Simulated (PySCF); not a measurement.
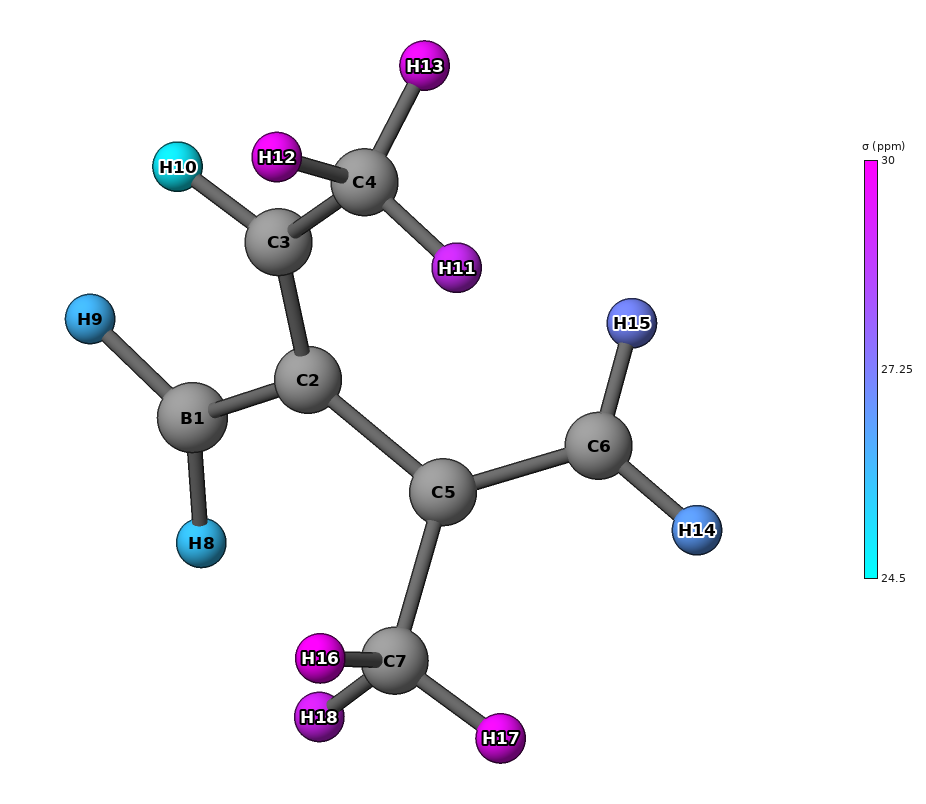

Atoms are coloured by their isotropic NMR shieldings (H only, the others grey). The geometry was computed by an optimisation with PBE0-D3(BJ)/def2-SVP. No frequency run is at hand to confirm it as a minimum. Properties computed with GIAO WP04/pcSseg-1 NMR shielding, non-relativistic, gas phase (PySCF 2.14.0).

List the isotropic NMR shieldings of the H atoms.

| atom | σ (ppm) |
| --- | --- |
| H8 | 25.73 |
| H9 | 25.99 |
| H10 | 24.88 |
| H11 | 29.03 |
| H12 | 29.76 |
| H13 | 29.67 |
| H14 | 26.56 |
| H15 | 27.06 |
| H16 | 29.94 |
| H17 | 29.72 |
| H18 | 29.24 |

The WP04/pcSseg-1 NMR shielding run behind this (18 atoms in its input) took 21 s (wall time) on one thread of Arm Neoverse V2, with a peak memory of 0.93 GiB. The host was shared with other jobs.
